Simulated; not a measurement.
# States layer by layer in WSi₂As₄ bilayer

The density of states of WSi₂As₄ bilayer, projected onto the atoms of each layer (PBE-D3(BJ), 18 × 18 k-points in the plane). Symbols along the top name the layers, the dashed line is the valence edge. The brightest or darkest 1 % of values share one colour.

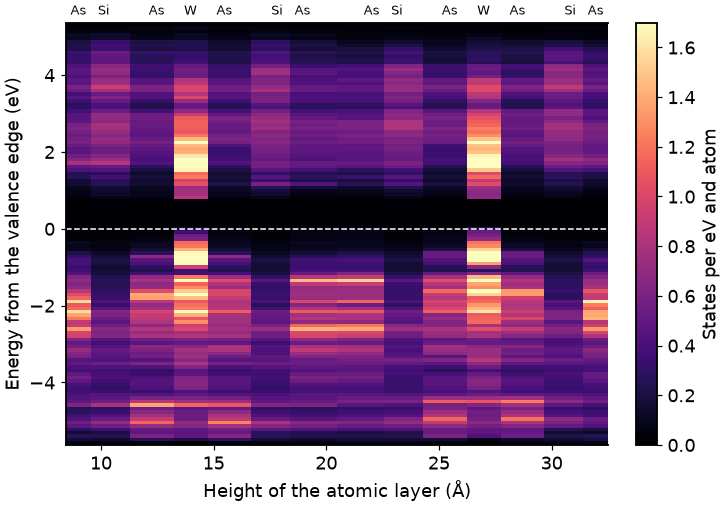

On this mesh of k-points the gap is 0.70 eV, and no layer has states in it. In the top 1 eV of the valence band the W layers at 14.0 and 27.0 Å have the most states per atom (1.25 per eV), in the lowest 1 eV of the conduction band the W layer at 14.0 Å (1.12). Spin–orbit coupling is left out. Whether such a sheet can be made isn't tested here.

Unless a measurement is named, the values are calculated.

Run time: 2.9 min on 4 threads of Arm Neoverse V1, shared host (SCF, bands and DOS, PBE-D3(BJ), Si2As4W, 14 atoms, k-mesh 18×18×1, cutoff 420 eV).
